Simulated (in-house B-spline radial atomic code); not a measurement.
# Ds³⁺: RPA and GW calculation

Ds³⁺, configuration [Rn] 5f14 6d5 7s2. Computed at this level: RPA, second-order and SOSEX correlation energies and G0W0 (contour deformation) on a scalar-relativistic (spin-free one-electron X2C) mean field, all electrons, B-spline basis (in-house B-spline radial atomic code).

## The input
```
Z = 110
electrons = 107.0
configuration = [Rn] 5f14 6d5 7s2
hamiltonian = x2c
method = pbeh
lmax = 9
exact_exchange_fraction = 0.9
rms_radius = 6.0522139476378785
spin_polarised = True
box_radius = 14.14
intervals = 67
ion_configuration = [Rn] 5f14 6d5 7s1
```

The run was one of a batch that the task file lists, launched with:
```bash
python <driver script> task.json out
```

The program writes its results to a structured record and prints no log; tables and figures of this report are taken from that record.

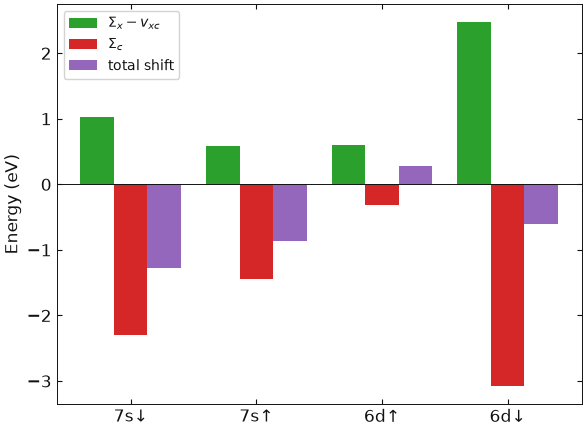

*Parts of the G₀W₀ correction to each level for Ds³⁺ ([Rn] 5f¹⁴ 6d⁵ 7s²). All-electron spherical atom, scalar X2C, PBE with 90 % exact exchange start, no spin-orbit coupling, Breit or QED terms; computed with a B-spline radial code. The quasi-particle equation is solved at full frequency; levels of low quasi-particle weight Z are left out. Σ columns are in eV, and Σc holds an estimate for the angular momenta beyond the basis.*

G₀W₀ moves the highest occupied level, 7s↓, from −38.18 to −39.45 eV (renormalisation factor Z = 0.96). The empty level 6d↓ goes from −30.51 to −31.11 eV.

```tsv
Level	Mean field (eV)	Σx − vxc (eV)	Σc (eV)	Z	G₀W₀ (eV)
7s↓	−38.18	1.03	−2.30	0.96	−39.45
7s↑	−42.00	0.58	−1.45	0.96	−42.86
6d↑	−47.35	0.59	−0.32	0.92	−47.07
6d↓	−30.51	2.47	−3.07	0.95	−31.11
```

## Results in brief

- outcome: converged
- mean-field total energy: −44767.96646 hartree
- total energy with exact exchange alone: −44760.05524 hartree
- exact exchange energy: −676.40740 hartree
- RPA correlation, extrapolated in the angular momentum of the empty orbitals: −9.97879 hartree
- RPA correlation, as summed: −9.63457 hartree
- direct second-order term: −11.13227 hartree
- second-order exchange term: 2.69930 hartree
- SOSEX term: 2.57913 hartree
- hardware: 1 thread of AMD EPYC (Zen 5), 128 GiB of memory available, shared host
- wall time: 15 s

## Notes

Limits: configuration taken from the isoelectronic series; spin-orbit coupling, Breit and QED terms are absent.
